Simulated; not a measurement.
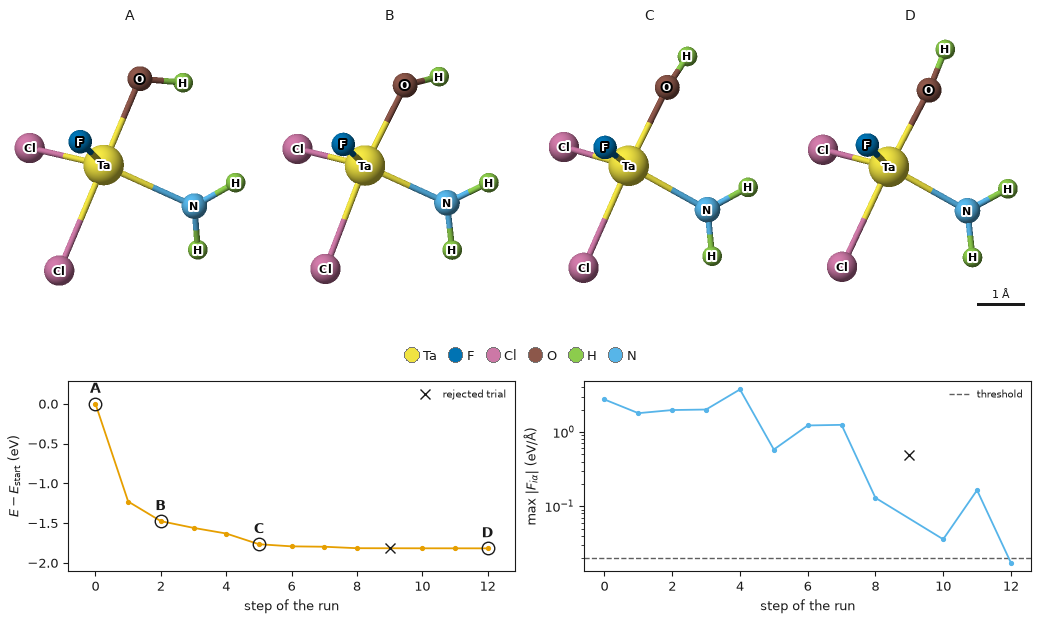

Frames of a relaxation of TaNH$_{3}$OCl$_{2}$F, marked on the history of the run. Style: ball-and-stick. Shown face on.

The run prepares the start of a later molecular dynamics calculation, from a guessed geometry.

All numbers below come from RHF/def2-SVP. (no spin polarisation; force threshold 0.02 eV/Å; at most 40 steps)

Describe the path.

After 11 accepted moves (12 points after the start) the energy has fallen by 1.816 eV. The largest force component goes from 2.7 to 0.017 eV/Å. The line search rejected the trial step at point 9 of the run, counted from 0. An H atom moves most after the best rigid fit: 0.85 Å. Largest moves by element: H 0.85 Å, O 0.31 Å, Cl 0.29 Å, F 0.20 Å, N 0.18 Å, Ta 0.14 Å. Among the contacts that change: N–Ta 2.160 → 1.949 Å, O–Ta 2.020 → 1.862 Å, Cl–Ta 2.470 → 2.347 Å, Cl–Ta 2.470 → 2.389 Å. Among the angles between lasting bonds that change: Ta–O–H 109.5° → 174.1°, H–N–H 120.0° → 112.4°, Ta–N–H 120.0° → 124.3°. Among other motions, groups turn about N–Ta by about 35°. From step 0 to 2: an H atom moves most (0.29 Å), energy −1.474 eV. From step 2 to 5: an H atom moves most (0.50 Å), energy −0.290 eV. From step 5 to 12: an H atom moves most (0.32 Å), energy −0.052 eV.

Limits of the set-up: Hartree-Fock leaves out electron correlation.

The run behind this (9 atoms in its input) took 23 s on 4 threads of Intel Xeon at 2.6 GHz (Ice Lake), with a peak memory of 0.32 GiB. Launch command: `dft run input.yaml --threads 4 --pin off --max-ram 5120MiB --backend cpu --events-out ev --progress --plain --runs-dir out`. The host was shared, and the program was a development build.
